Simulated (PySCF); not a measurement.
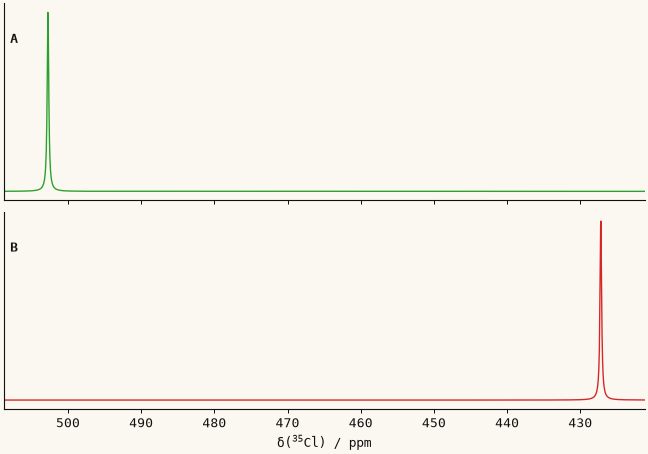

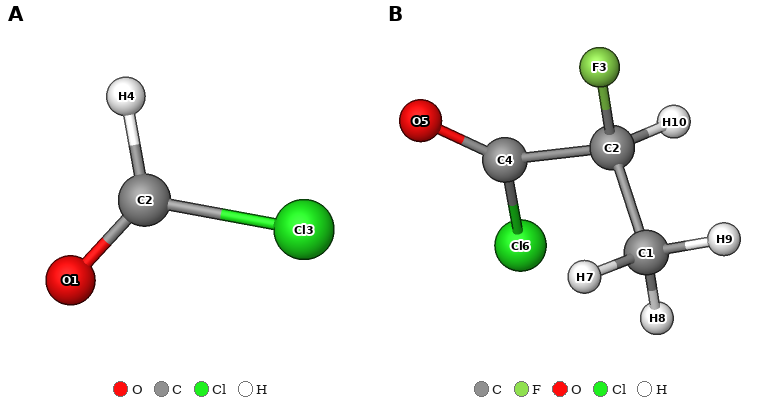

Related molecules: A is CHClO (formyl chloride), SMILES O=CCl; B is C₃H₄ClFO, SMILES C[C@H](F)C(=O)Cl. GIAO ³⁵Cl shifts against HCl (Cl: the usual scale starts at aqueous chloride instead), mPW1PW91/pcSseg-2 with PySCF 2.14.0, at a PBE0-D3(BJ)/def2-SVP geometry (no frequency check); fully decoupled, line heights follow the number of nuclei within a panel, widths are arbitrary (no quadrupolar broadening); values of one conformer, averaged over methyl-type rotors and exact or near symmetry; other conformers aren't averaged in.

How does the ³⁵Cl shift respond?

From A (502.7 ppm) to B (427.2 ppm) the nucleus is shielded by 75.5 ppm.

Time and hardware: of two timed runs behind this (mPW1PW91/pcSseg-2 NMR shielding), the shorter took 5.3 s of wall time and the longer 30 s, on one thread of Arm Neoverse N1 or Intel Xeon Platinum 8375C. Shared hosts.
